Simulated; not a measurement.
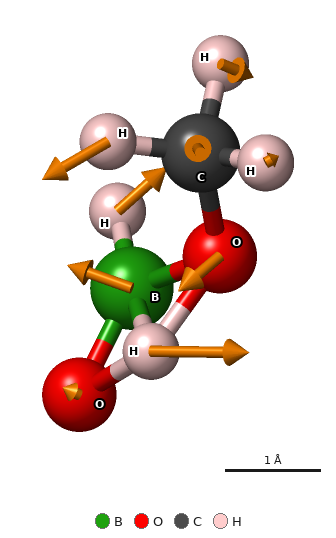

This is a saddle-point search of CH$_{5}$BO$_{2}$. The starting structure is drawn; orange arrows show the displacements, magnified 10 times. The two geometries are superimposed by the best rigid fit.

The picture is a ball-and-stick view, seen from a free direction.

Theory: RKS PBE-D4/def2-SVP.

Input
```yaml
crystal:
  periodic: [false, false, false]
  atoms:
    - {symbol: B, position_ang: [-1.312412, 0.199189, 0.544937]}
    - {symbol: O, position_ang: [0.227953, 0.285654, 0.531334]}
    - {symbol: C, position_ang: [1.117707, -0.392224, -0.416806]}
    - {symbol: O, position_ang: [-1.720778, 1.365190, 0.180461]}
    - {symbol: H, position_ang: [-0.370791, 1.285471, 0.096079]}
    - {symbol: H, position_ang: [-1.859694, -0.873836, 0.756980]}
    - {symbol: H, position_ang: [2.089786, -0.031024, -0.295963]}
    - {symbol: H, position_ang: [0.777828, -0.387925, -1.385939]}
    - {symbol: H, position_ang: [1.043910, -1.488635, -0.115771]}
basis:
  gaussian: {orbitals: def2-SVP}
hamiltonian: {xc: pbe, dispersion: d4}
saddle:
  f_tol: 0.05
  max_steps: 40
  mode_guess:
    - [-0.3809, 0.1248, -0.0123]
    - [0.0371, 0.2220, -0.0656]
    - [0.0063, 0.0742, -0.0316]
    - [-0.3233, -0.0243, -0.0153]
    - [0.6543, -0.4716, 0.0556]
    - [0.0599, -0.0514, 0.0495]
    - [0.0001, 0.0296, 0.0147]
    - [-0.0022, 0.0263, -0.0156]
    - [-0.0513, 0.0703, 0.0205]
```

Run as
```bash
dft run in.yaml --threads 2 --pin off --events-out ev --progress --plain --max-ram 4352MiB
```

Q: Atoms of which element are displaced furthest, and by how much?

A: Hydrogen: up to 0.12 Å, against 0.07 Å for boron.

Q: Describe the change and its energy.

A: After 7 geometry steps the energy has fallen by 33.4 kJ/mol. Largest force component: 3.8 eV/Å at the start, 0.01 eV/Å at the end. The largest move after the best rigid fit is that of H5, 0.12 Å. Largest moves by element: H 0.12 Å, B 0.07 Å, C 0.07 Å, O 0.06 Å. Near-neighbour distances that change, for instance: B1–H5 1.506 → 1.614 Å, O2–H5 1.244 → 1.139 Å, O4–H5 1.355 → 1.459 Å, C3–H8 1.027 → 1.111 Å. Among the angles between lasting bonds that change: O4–B1–H6 134.5° → 141.9°, B1–O2–H5 64.4° → 70.9°, H8–C3–H9 103.4° → 109.4°. The run took 58 s on 2 threads of Intel Xeon Platinum 8175M @ 2.50GHz, on a shared host.
